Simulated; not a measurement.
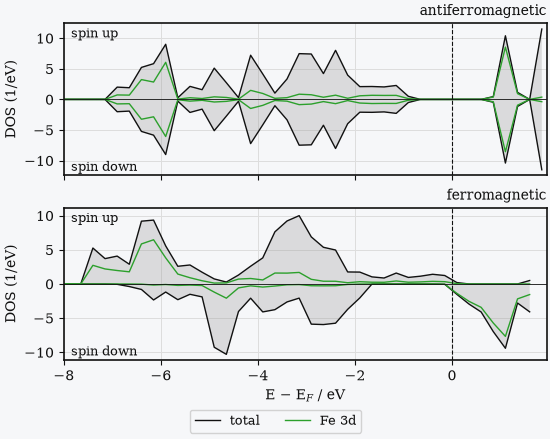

Spin-resolved densities of states of LaFeO₃, space group Pm-3m, 10 atoms in the cell, in two magnetic states on the same cell (spin down negative; each from its own Fermi level). DFT with r2SCAN, PAW plane waves, spin-polarised, 5×5×5 k mesh, 500 eV cutoff.

Question: How does the magnetic order change the electronic structure?

Answer: Antiferromagnetic: net moment 0.0 μB, local moments 8.6 μB in all, gap 1.80 eV; ferromagnetic: net moment 9.8 μB, local moments 9.9 μB in all, metal.

Question: Which of these states is lowest in energy?

Answer: The antiferromagnetic one; the ferromagnetic state lies 62 meV an atom higher. Other orders weren't compared here.

The structure was built from a prototype or by substitution, so it need not be a known phase.

Cost: of two timed runs behind this (inputs of 10 atoms), the shorter took 70 s of wall time and the longer 86 s, on 2 threads (processor not recorded). The program was a development build.
